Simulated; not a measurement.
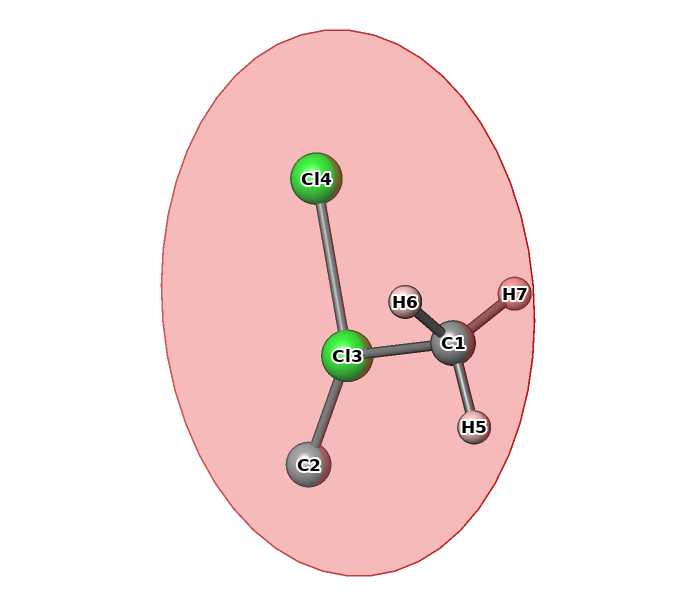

A disc through the centre of mass is drawn in. Distant atoms are faded towards the background colour. State: charge +1, singlet. The geometry was computed by an optimisation with PBE0-D4/def2-TZVP. No frequency run is at hand to confirm it as a minimum.

Is the plane of the disc a mirror plane of the structure?

Yes. The reflection leaves C1, C2, Cl3, Cl4, H5 in place and moves H6 ↔ H7. The point group is Cs.

The PBE0-D4/def2-TZVP run behind this (7 atoms in its input) took 32 s of wall time on 2 threads of Arm Neoverse V2. The host was shared, so the time is rough. The program was a development build.
